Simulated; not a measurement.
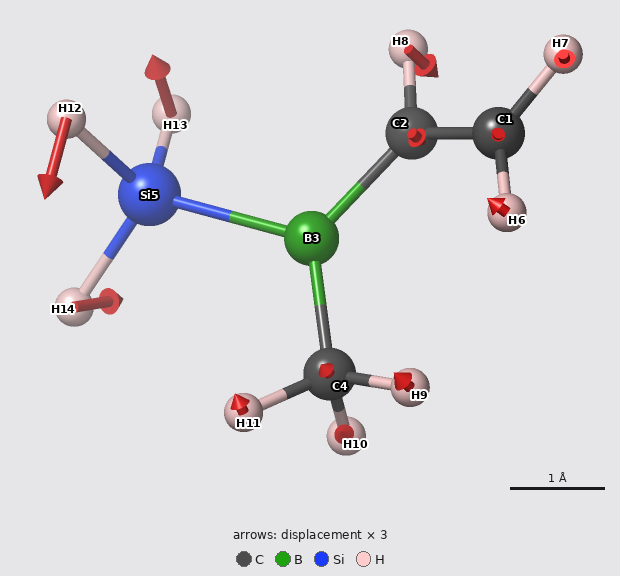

This is a relaxation of C₃H₉BSi. The starting structure is drawn; red arrows show the displacements, 3 times their true length. The two geometries are superimposed by the best rigid fit.

Style: ball-and-stick. Shown at a tilt.

The start comes from PBE-D4/def2-SVP.

Computed with RKS PBE0-D4/def2-TZVP.

Input file:
```yaml
crystal:
  periodic: [false, false, false]
  atoms:
    - {symbol: C, position_ang: [-1.693007, 1.211314, 1.124653]}
    - {symbol: C, position_ang: [-0.970542, 0.070894, 0.993305]}
    - {symbol: B, position_ang: [0.072283, -0.137801, -0.145780]}
    - {symbol: C, position_ang: [0.018056, 0.642131, -1.508986]}
    - {symbol: Si, position_ang: [1.579946, -1.470632, 0.183783]}
    - {symbol: H, position_ang: [-1.632329, 2.019270, 0.374391]}
    - {symbol: H, position_ang: [-2.352491, 1.404303, 1.988992]}
    - {symbol: H, position_ang: [-1.071328, -0.677750, 1.801960]}
    - {symbol: H, position_ang: [-0.693689, 1.491170, -1.557598]}
    - {symbol: H, position_ang: [-0.310484, -0.099154, -2.276318]}
    - {symbol: H, position_ang: [1.016483, 0.975787, -1.861321]}
    - {symbol: H, position_ang: [2.610942, -0.840035, 1.094776]}
    - {symbol: H, position_ang: [1.104465, -2.722169, 0.885217]}
    - {symbol: H, position_ang: [2.308893, -1.896627, -1.068173]}
basis:
  gaussian: {orbitals: def2-TZVP}
hamiltonian: {xc: pbe0, dispersion: d4}
relax: {f_tol: 0.005, max_steps: 150}
```

Launched with:
```bash
dft run in.yaml --threads 4 --pin off --events-out ev --progress --plain --max-ram 10444MiB
```

Which element moves most?

Hydrogen: up to 0.31 Å, against 0.09 Å for carbon.

Describe the change and its energy.

Over 16 accepted moves (17 points after the start) the energy falls by 0.054 eV. Largest force component: 0.48 eV/Å at the start, 0.0045 eV/Å at the end. The line search rejected the trial step at point 3 of the run, counted from 0. The forces were under the threshold at step 15 (counted from 0), but the run went on from there. The atom that moves furthest after the best rigid fit is H12 (0.31 Å). By element the largest moves are H 0.31 Å, C 0.09 Å, B 0.02 Å, Si 0.01 Å. Some distances before and after: C1–C2 1.356 → 1.337 Å, Si5–H12 1.513 → 1.495 Å, C1–H6 1.104 → 1.086 Å, C2–H8 1.107 → 1.089 Å. The run took 63 s on 4 threads of Arm Neoverse V1, with other jobs on the host.
